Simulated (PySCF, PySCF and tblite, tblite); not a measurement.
# C7H11F: conformers and averaged spectra, part 2 of 3

PySCF and tblite. Atoms count from 0.

### Step 9. Couplings, conformer 1: B3LYP/pcJ-1+pcSseg-1

Job settings and geometry (Å):

```
{"job": {"xc": "B3LYP", "basis": {"default": "pcSseg-1", "H": "pcJ-1", "F": "pcJ-1"}, "nuclei": ["H", "F", "P", "Si", "B"], "kind": "j"}, "charge": 0, "multiplicity": 1}
C      2.369425     0.440753    -0.331593
C      1.134436     0.297337     0.152835
C      0.104405     1.391414     0.201150
C     -1.173394     0.976178    -0.532291
C     -1.700541    -0.353487    -0.004234
C     -0.634605    -1.441423    -0.073188
C      0.628417    -1.022665     0.665075
F      1.579186    -2.008924     0.542741
H      3.062953    -0.402053    -0.351835
H      2.714663     1.403970    -0.716738
H      0.520446     2.319322    -0.218527
H     -0.147367     1.604121     1.257410
H     -0.951774     0.879744    -1.609078
H     -1.939966     1.761299    -0.434589
H     -2.592863    -0.667489    -0.567957
H     -2.027747    -0.226281     1.043533
H     -1.001949    -2.390413     0.347582
H     -0.353958    -1.633946    -1.122483
H      0.400432    -0.918208     1.744725
```

Log:

```text
coarse grid: 15512 points
cycle   1  E = -373.0384593540  dE =  8.380e-01  |g| = 6.140e-01  |ddm| = 3.422e+00
cycle   2  E = -372.9936867538  dE =  4.477e-02  |g| = 8.227e-01  |ddm| = 1.231e+00
cycle   3  E = -373.1173816458  dE = -1.237e-01  |g| = 8.864e-02  |ddm| = 7.143e-01
cycle   4  E = -373.1183853590  dE = -1.004e-03  |g| = 5.075e-02  |ddm| = 1.084e-01
cycle   5  E = -373.1189397845  dE = -5.544e-04  |g| = 1.268e-02  |ddm| = 5.604e-02
cycle   6  E = -373.1189716520  dE = -3.187e-05  |g| = 5.314e-03  |ddm| = 1.360e-02
cycle   7  E = -373.1189783328  dE = -6.681e-06  |g| = 6.794e-04  |ddm| = 4.553e-03
final grid: 149152 points
cycle   8  E = -373.1885264168  dE = -8.866e-05  |g| = 7.537e-03  |ddm| = 3.356e-02
cycle   9  E = -373.1885143813  dE =  1.204e-05  |g| = 1.080e-02  |ddm| = 1.514e-02
cycle  10  E = -373.1885390087  dE = -2.463e-05  |g| = 1.347e-03  |ddm| = 9.819e-03
cycle  11  E = -373.1885393255  dE = -3.168e-07  |g| = 4.655e-04  |ddm| = 1.475e-03
cycle  12  E = -373.1885393724  dE = -4.694e-08  |g| = 1.606e-04  |ddm| = 4.313e-04
cycle  13  E = -373.1885393781  dE = -5.665e-09  |g| = 4.071e-05  |ddm| = 1.600e-04
cycle  14  E = -373.1885393784  dE = -3.355e-10  |g| = 5.594e-06  |ddm| = 4.269e-05
converged SCF energy = -373.1885393784

Indirect spin-spin couplings (Hz)
  i      j    bonds     total        FC       PSO       DSO        SD
  7 F    8 H    4      3.017     3.479    -1.932     1.493    -0.023
  7 F    9 H    4      5.857     6.344     0.935    -1.325    -0.098
  7 F   10 H    4      5.243     5.732     0.779    -1.313     0.045
  7 F   11 H    4     -0.665    -0.452     0.618    -1.018     0.187
  7 F   13 H    5      2.785     3.199     0.890    -1.307     0.003
  7 F   14 H    4      3.835     3.953     0.985    -1.223     0.121
  7 F   15 H    4     -1.804    -1.592     0.676    -0.993     0.106
  7 F   16 H    3      5.457     4.634     1.208     0.043    -0.429
  7 F   17 H    3     10.214     9.658     0.821     0.220    -0.485
  7 F   18 H    2     57.315    52.993     8.414    -0.722    -3.370
  8 H    9 H    2      2.342     2.436     3.076    -3.170         -
  8 H   11 H    4     -2.401    -2.114     1.251    -1.539         -
  8 H   13 H    5      0.265     0.477     1.133    -1.344         -
  8 H   14 H    6     -0.320    -0.137     0.919    -1.101         -
  8 H   15 H    6     -0.204    -0.009     0.930    -1.125         -
  8 H   18 H    4     -2.822    -2.584     0.891    -1.129         -
  9 H   10 H    4     -0.330    -0.520    -1.508     1.698         -
  9 H   11 H    4     -2.717    -2.511     0.716    -0.921         -
  9 H   14 H    6     -0.323    -0.150     0.884    -1.056         -
  9 H   15 H    6     -0.202    -0.017     0.884    -1.069         -
  9 H   16 H    5      0.467     0.691     1.207    -1.432         -
  9 H   18 H    4     -2.799    -2.516     1.290    -1.573         -
 10 H   11 H    2    -15.104   -15.116     1.774    -1.763         -
 10 H   12 H    3      4.534     4.564     0.020    -0.050         -
 10 H   13 H    3      2.702     2.788     0.242    -0.328         -
 10 H   14 H    4      2.095     2.298     1.446    -1.650         -
 10 H   15 H    4     -0.549    -0.337     1.223    -1.434         -
 10 H   18 H    4     -0.706    -0.514     1.156    -1.349         -
 11 H   12 H    3     14.763    15.120     2.207    -2.564         -
 11 H   13 H    3      5.183     5.204     0.049    -0.070         -
 11 H   14 H    4     -0.517    -0.305     1.230    -1.442         -
 11 H   16 H    5     -0.162     0.008     0.871    -1.042         -
 11 H   17 H    5     -0.243    -0.014     1.200    -1.429         -
 11 H   18 H    4     -1.312    -1.549    -1.413     1.650         -
 12 H   13 H    2    -14.498   -14.474     1.874    -1.898         -
 12 H   14 H    3      4.202     4.258     0.089    -0.145         -
 12 H   15 H    3     14.347    14.730     2.215    -2.598         -
 12 H   16 H    4     -0.602    -0.389     1.196    -1.410         -
 12 H   18 H    5     -0.188     0.036     1.168    -1.392         -
 13 H   14 H    3      2.992     3.092     0.261    -0.360         -
 13 H   15 H    3      4.242     4.288     0.081    -0.127         -
 13 H   16 H    4      1.409     1.614     1.434    -1.639         -
 13 H   17 H    4     -0.512    -0.297     1.197    -1.412         -
 13 H   18 H    5     -0.243    -0.097     0.806    -0.952         -
 14 H   15 H    2    -15.442   -15.433     1.826    -1.834         -
 14 H   16 H    3      3.549     3.630     0.182    -0.263         -
 14 H   17 H    3      4.499     4.552     0.070    -0.124         -
 14 H   18 H    4     -0.819    -0.632     1.162    -1.349         -
 15 H   16 H    3      3.956     3.991     0.040    -0.076         -
 15 H   17 H    3     15.032    15.397     2.171    -2.537         -
 16 H   17 H    2    -13.417   -13.441     1.686    -1.662         -
 16 H   18 H    3      5.986     5.986    -0.132     0.132         -
 17 H   18 H    3     12.199    12.595     2.158    -2.554         -
```

Run time: 2.3 min. Hardware: 1 thread of Intel Xeon at 2.50GHz, shared host; peak memory 1.2 GiB.

In short: HOMO -6.97 eV, LUMO 0.01 eV; dipole 2.16 D.

### Step 10. Couplings, conformer 2: B3LYP/pcJ-1+pcSseg-1

Job settings and geometry (Å):

```
{"job": {"xc": "B3LYP", "basis": {"default": "pcSseg-1", "H": "pcJ-1", "F": "pcJ-1"}, "nuclei": ["H", "F", "P", "Si", "B"], "kind": "j"}, "charge": 0, "multiplicity": 1}
C      2.398988    -0.105554    -0.445695
C      1.178102    -0.122177     0.094460
C      0.318776    -1.346909     0.221752
C     -1.032618    -1.133128    -0.466094
C     -1.722339     0.128573     0.042386
C     -0.823918     1.352813    -0.101649
C      0.514788     1.135620     0.585962
F      0.282425     1.007495     1.950876
H      2.977007     0.820848    -0.516457
H      2.862951    -1.017013    -0.834427
H      0.146349    -1.535412     1.295875
H      0.838998    -2.226794    -0.185363
H     -1.677517    -2.012479    -0.310777
H     -0.869213    -1.047861    -1.554355
H     -1.978213     0.003535     1.107896
H     -2.671422     0.291807    -0.492591
H     -0.628259     1.561533    -1.167680
H     -1.303287     2.249251     0.323236
H      1.178598     2.005106     0.445185
```

Log:

```text
coarse grid: 15512 points
cycle   1  E = -373.0364951855  dE =  8.229e-01  |g| = 6.202e-01  |ddm| = 3.426e+00
cycle   2  E = -372.9865699013  dE =  4.993e-02  |g| = 8.491e-01  |ddm| = 1.159e+00
cycle   3  E = -373.1164232506  dE = -1.299e-01  |g| = 8.680e-02  |ddm| = 6.919e-01
cycle   4  E = -373.1174969017  dE = -1.074e-03  |g| = 3.998e-02  |ddm| = 9.377e-02
cycle   5  E = -373.1178172877  dE = -3.204e-04  |g| = 7.725e-03  |ddm| = 4.059e-02
cycle   6  E = -373.1178287650  dE = -1.148e-05  |g| = 2.901e-03  |ddm| = 9.234e-03
cycle   7  E = -373.1178306875  dE = -1.922e-06  |g| = 8.113e-04  |ddm| = 3.092e-03
final grid: 149152 points
cycle   8  E = -373.1880046533  dE = -8.382e-05  |g| = 8.152e-03  |ddm| = 3.366e-02
cycle   9  E = -373.1879865999  dE =  1.805e-05  |g| = 1.249e-02  |ddm| = 1.712e-02
cycle  10  E = -373.1880191189  dE = -3.252e-05  |g| = 1.503e-03  |ddm| = 1.095e-02
cycle  11  E = -373.1880195834  dE = -4.645e-07  |g| = 4.908e-04  |ddm| = 1.396e-03
cycle  12  E = -373.1880196386  dE = -5.520e-08  |g| = 1.712e-04  |ddm| = 4.693e-04
cycle  13  E = -373.1880196444  dE = -5.769e-09  |g| = 4.107e-05  |ddm| = 1.700e-04
cycle  14  E = -373.1880196447  dE = -3.046e-10  |g| = 6.575e-06  |ddm| = 4.192e-05
converged SCF energy = -373.1880196447

Indirect spin-spin couplings (Hz)
  i      j    bonds     total        FC       PSO       DSO        SD
  7 F    8 H    4     -4.828    -3.599     0.446    -0.624    -1.051
  7 F    9 H    4     -0.670    -1.024     1.190    -1.220     0.383
  7 F   10 H    4     -1.632    -1.538    -1.314     1.310    -0.090
  7 F   11 H    4      1.005     1.182     1.136    -1.181    -0.131
  7 F   12 H    5     -0.412    -0.416     0.915    -0.844    -0.068
  7 F   13 H    5      2.125     1.887     1.551    -1.203    -0.110
  7 F   14 H    4      1.093     1.255    -1.356     1.304    -0.110
  7 F   15 H    4      1.094     1.378     1.059    -1.189    -0.154
  7 F   16 H    3     39.124    40.733     0.467    -1.871    -0.204
  7 F   17 H    3      7.933     6.561     1.645     0.146    -0.418
  7 F   18 H    2     57.413    52.734     8.832    -0.713    -3.441
  8 H    9 H    2      2.078     2.180     3.123    -3.225         -
  8 H   10 H    4     -2.530    -2.239     1.258    -1.549         -
  8 H   11 H    4     -0.201     0.136     1.195    -1.532         -
  8 H   12 H    5      0.182     0.394     1.143    -1.355         -
  8 H   14 H    6     -0.209    -0.010     0.942    -1.140         -
  8 H   15 H    6     -0.362    -0.187     0.892    -1.067         -
  8 H   16 H    5     -0.170    -0.134    -0.132     0.096         -
  8 H   17 H    5     -0.433    -0.297     0.684    -0.820         -
  8 H   18 H    4     -0.241    -0.512    -1.797     2.068         -
  9 H   10 H    4     -2.923    -2.723     0.712    -0.912         -
  9 H   11 H    4     -0.318    -0.506    -1.467     1.655         -
  9 H   14 H    6     -0.198    -0.008     0.909    -1.099         -
  9 H   15 H    6     -0.361    -0.188     0.880    -1.052         -
  9 H   16 H    5     -0.344    -0.200     0.505    -0.649         -
  9 H   17 H    5     -0.315    -0.094     1.164    -1.386         -
  9 H   18 H    4     -0.350    -0.063     1.171    -1.458         -
 10 H   11 H    2    -14.640   -14.664     1.736    -1.713         -
 10 H   12 H    3      5.251     5.260     0.002    -0.011         -
 10 H   13 H    3     14.959    15.305     2.164    -2.510         -
 10 H   15 H    4     -0.656    -0.452     1.205    -1.409         -
 10 H   16 H    5     -0.430    -0.186     1.219    -1.463         -
 10 H   17 H    5     -0.245    -0.047     0.973    -1.170         -
 10 H   18 H    4     -0.729    -0.466     1.381    -1.645         -
 11 H   12 H    3      2.902     2.982     0.209    -0.289         -
 11 H   13 H    3      4.420     4.446     0.015    -0.040         -
 11 H   14 H    4     -0.614    -0.412     1.198    -1.400         -
 11 H   15 H    4      1.347     1.550     1.433    -1.636         -
 11 H   17 H    5      0.519     0.774     1.479    -1.734         -
 11 H   18 H    4      0.787     1.051     1.466    -1.729         -
 12 H   13 H    2    -14.320   -14.303     1.850    -1.867         -
 12 H   14 H    3      4.342     4.376     0.022    -0.056         -
 12 H   15 H    3      3.104     3.200     0.228    -0.324         -
 12 H   16 H    4     -0.582    -0.361     1.217    -1.437         -
 12 H   17 H    4      1.703     1.912     1.440    -1.648         -
 12 H   18 H    5      0.269     0.534     1.480    -1.744         -
 13 H   14 H    3     14.767    15.139     2.168    -2.540         -
 13 H   15 H    3      4.185     4.237     0.073    -0.124         -
 13 H   17 H    4     -0.615    -0.400     1.205    -1.420         -
 14 H   15 H    2    -15.115   -15.116     1.769    -1.769         -
 14 H   16 H    3     15.038    15.407     2.160    -2.530         -
 14 H   17 H    3      4.355     4.374    -0.096     0.076         -
 14 H   18 H    4     -0.846    -0.586     1.396    -1.656         -
 15 H   16 H    3      4.930     4.978     0.088    -0.136         -
 15 H   17 H    3      2.792     2.870     0.182    -0.260         -
 15 H   18 H    4      0.331     0.545     1.445    -1.658         -
 16 H   17 H    2    -15.448   -15.463     1.768    -1.753         -
 16 H   18 H    3      2.140     2.119    -0.187     0.209         -
 17 H   18 H    3      4.250     4.285    -0.017    -0.018         -
```

Run time: 2.3 min. Hardware: 1 thread of Intel Xeon at 2.50GHz, shared host; peak memory 1.2 GiB.

This run: HOMO -7.19 eV, LUMO -0.11 eV; dipole 1.70 D.

### Step 11. Averages: properties at PBE0/pcSseg-1 in chloroform

Job settings and geometry (Å):

```
{"job": {"study": "conf", "smiles": "C=C1CCCC[C@H]1F", "search": {"seed": 860, "n_embed": 90, "ff_keep": 14, "window": 3.0, "nmax": 8, "temps": [150, 200, 250, 298.15, 400], "t_ref": 298.15, "order": 0.0005, "geom": true}, "level": {"nmr": {"xc": "PBE0", "basis": "pcSseg-1", "solvent": "chloroform"}, "sp": {"xc": "PBE0", "basis": "def2-SVPD", "solvent": "chloroform"}, "j": {"xc": "B3LYP", "basis": {"default": "pcSseg-1", "H": "pcJ-1", "F": "pcJ-1"}, "nuclei": ["H", "F", "P", "Si", "B"], "top": 4}}, "kind": "conf"}, "charge": 0, "multiplicity": 1}
C      2.369425     0.440753    -0.331593
C      1.134436     0.297337     0.152835
C      0.104405     1.391414     0.201150
C     -1.173394     0.976178    -0.532291
C     -1.700541    -0.353487    -0.004234
C     -0.634605    -1.441423    -0.073188
C      0.628417    -1.022665     0.665075
F      1.579186    -2.008924     0.542741
H      3.062953    -0.402053    -0.351835
H      2.714663     1.403970    -0.716738
H      0.520446     2.319322    -0.218527
H     -0.147367     1.604121     1.257410
H     -0.951774     0.879744    -1.609078
H     -1.939966     1.761299    -0.434589
H     -2.592863    -0.667489    -0.567957
H     -2.027747    -0.226281     1.043533
H     -1.001949    -2.390413     0.347582
H     -0.353958    -1.633946    -1.122483
H      0.400432    -0.918208     1.744725
```

Log:

```text
conformer  sym    E(xTB)   E(DFT)   G(298.15 K)  weight  dipole/D
    1     C1      0.000    0.000    0.000   0.6501    2.861
    2     C1      0.479    0.417    0.367   0.3499    2.135

mean shielding (ppm) by class
class atoms           150 K      200 K      250 K   298.15 K      400 K
  0 C  0             72.116     71.627     71.296     71.072     70.768
  1 C  1              25.87     25.937     25.983     26.014     26.056
  2 C  2            148.843    149.032     149.16    149.246    149.363
  3 C  3            154.608    154.583    154.566    154.555     154.54
  4 C  4            159.031    159.303    159.487    159.611     159.78
  5 C  5            147.466    147.536    147.584    147.616    147.659
  6 C  6             90.682     90.722     90.749     90.767     90.792
  7 F  7            386.321    386.009    385.798    385.655    385.462
  8 H  8             25.906      25.91     25.913     25.914     25.917
  9 H  9             26.016     26.015     26.013     26.013     26.012
 10 H  10            28.881      28.87     28.863     28.858     28.851
 11 H  11            29.211     29.205     29.202     29.199     29.195
 12 H  12            29.971     29.933     29.908     29.891     29.868
 13 H  13            29.707     29.732     29.749      29.76     29.776
 14 H  14            29.497     29.495     29.494     29.493     29.492
 15 H  15             29.85     29.847     29.844     29.842      29.84
 16 H  16            29.313     29.359     29.391     29.412     29.442
 17 H  17             29.79     29.737     29.702     29.678     29.645
 18 H  18            26.434     26.432      26.43     26.429     26.428
```

Wall time 9.1 min (1 thread of Intel Xeon at 2.50GHz, shared host). This counts the runs that the step sums up.

The search (ETKDG and KDG, MMFF94s, GFN2-xTB) embedded 90 structures, kept 6 distinct ones after the force field and 6 after xTB; 2 were carried on (window 3.0 kcal/mol at the search's own energies). Energies: PBE0/def2-SVPD in chloroform with D3(BJ).

Conformer by conformer (298 K):

| no. | group | mirror pair | ΔE xTB | ΔE DFT | ΔG | weight (%) | μ (D) | A, B, C (GHz) |
| --- | --- | --- | --- | --- | --- | --- | --- | --- |
| 1 | C1 | no | 0.00 | 0.00 | 0.00 | 65.0 | 2.86 | 2.89, 2.00, 1.30 |
| 2 | C1 | no | 0.48 | 0.42 | 0.37 | 35.0 | 2.13 | 2.55, 2.15, 1.54 |

Energies in kcal/mol. ΔG holds xTB vibrations and rotation, symmetry numbers and mirror pairs.

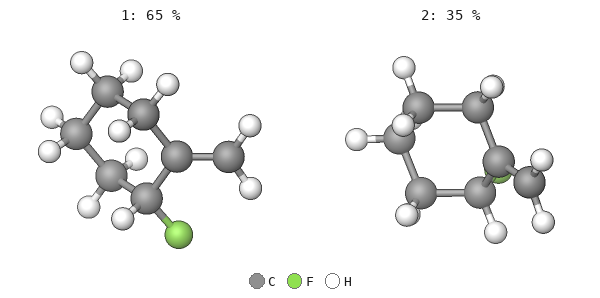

The conformers with their weights.

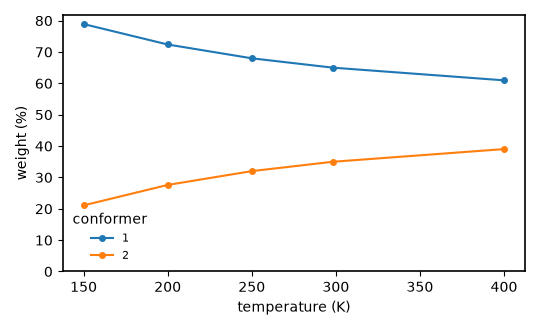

Weights against temperature.

Other ways of weighting, at the same temperature:

| scheme | 1 | 2 | mean μ (D) |
| --- | --- | --- | --- |
| DFT free energy | 65 | 35 | 2.61 |
| DFT energy, symmetry counted | 67 | 33 | 2.62 |
| DFT energy alone | 67 | 33 | 2.62 |
| xTB energy, symmetry counted | 69 | 31 | 2.64 |
| xTB free energy | 67 | 33 | 2.62 |
| lowest conformer only | 100 | 0 | 2.86 |
| equal weights | 50 | 50 | 2.50 |

Shifts against references run at the same level (¹H TMS 31.25, ¹⁹F CFCl3 179.6, ¹³C TMS 185.2 ppm of shielding), by class of atoms, at 298 K:

| atoms | environment | no. 1 | no. 2 | average |
| --- | --- | --- | --- | --- |
| C1 | fully substituted alkene carbon | 159.5 | 158.5 | 159.2 |
| C0 | terminal =CH2 carbon | 111.5 | 119.0 | 114.1 |
| C6 | allylic sp3 CH bonded to F | 94.6 | 94.0 | 94.4 |
| C5 | sp3 CH2 in a ring | 37.9 | 36.9 | 37.5 |
| C2 | allylic sp3 CH2 | 36.9 | 34.0 | 35.9 |
| C3 | sp3 CH2 in a ring | 30.5 | 30.9 | 30.6 |
| C4 | sp3 CH2 in a ring | 27.0 | 22.8 | 25.6 |
| H8 | hydrogen on a terminal =CH2 carbon | 5.35 | 5.30 | 5.33 |
| H9 | hydrogen on a terminal =CH2 carbon | 5.23 | 5.25 | 5.23 |
| H18 | hydrogen on an allylic sp3 CH bonded to F | 4.80 | 4.84 | 4.82 |
| H10 | hydrogen on an allylic sp3 CH2 | 2.33 | 2.50 | 2.39 |
| H11 | hydrogen on an allylic sp3 CH2 | 2.02 | 2.10 | 2.05 |
| H16 | hydrogen on an sp3 CH2 in a ring | 2.09 | 1.37 | 1.84 |
| H14 | hydrogen on an sp3 CH2 in a ring | 1.74 | 1.77 | 1.75 |
| H17 | hydrogen on an sp3 CH2 in a ring | 1.29 | 2.09 | 1.57 |
| H13 | hydrogen on an sp3 CH2 in a ring | 1.62 | 1.24 | 1.49 |
| H15 | hydrogen on an sp3 CH2 in a ring | 1.39 | 1.44 | 1.41 |
| H12 | hydrogen on an sp3 CH2 in a ring | 1.15 | 1.73 | 1.36 |
| F7 | fluorine on an sp3 carbon | -207.7 | -202.9 | -206.0 |

Couplings (Hz, B3LYP/pcJ-1+pcSseg-1; one pair named for each class), from conformers that hold 100 % of the weight:

| pair | bonds | no. 1 | no. 2 | average |
| --- | --- | --- | --- | --- |
| F7–H18 | 2 | 57.3 | 57.4 | 57.4 |
| H14–H15 | 2 | -15.4 | -15.1 | -15.3 |
| H10–H11 | 2 | -15.1 | -14.6 | -14.9 |
| H12–H13 | 2 | -14.5 | -14.3 | -14.4 |
| H16–H17 | 2 | -13.4 | -15.4 | -14.1 |
| H8–H9 | 2 | 2.3 | 2.1 | 2.2 |
| F7–H16 | 3 | 5.5 | 39.1 | 17.2 |
| H15–H17 | 3 | 15.0 | 2.8 | 10.8 |
| H11–H12 | 3 | 14.8 | 2.9 | 10.6 |
| H12–H15 | 3 | 14.3 | 3.1 | 10.4 |
| F7–H17 | 3 | 10.2 | 7.9 | 9.4 |
| H17–H18 | 3 | 12.2 | 4.2 | 9.4 |
| H14–H16 | 3 | 3.5 | 15.0 | 7.6 |
| H13–H14 | 3 | 3.0 | 14.8 | 7.1 |
| F7–H9 | 4 | 5.9 | -0.7 | 3.6 |
| F7–H14 | 4 | 3.8 | 1.1 | 2.9 |
| F7–H10 | 4 | 5.2 | -1.6 | 2.8 |
| H9–H18 | 4 | -2.8 | -0.3 | -1.9 |
| H8–H18 | 4 | -2.8 | -0.2 | -1.9 |
| H9–H11 | 4 | -2.7 | -0.3 | -1.9 |
| H8–H11 | 4 | -2.4 | -0.2 | -1.6 |
| H10–H14 | 4 | 2.1 | 0.0 | 1.4 |

Effective distances for nuclear Overhauser effects, ⟨r⁻⁶⟩^(−1/6) over all pairs of two classes (Å): H10···H11 1.77; H12···H13 1.77; H14···H15 1.77; H16···H17 1.78; H8···H9 1.87; H16···H18 2.47; H10···H12 2.48; H11···H13 2.48.

(Part 2 of 3 ends here.)
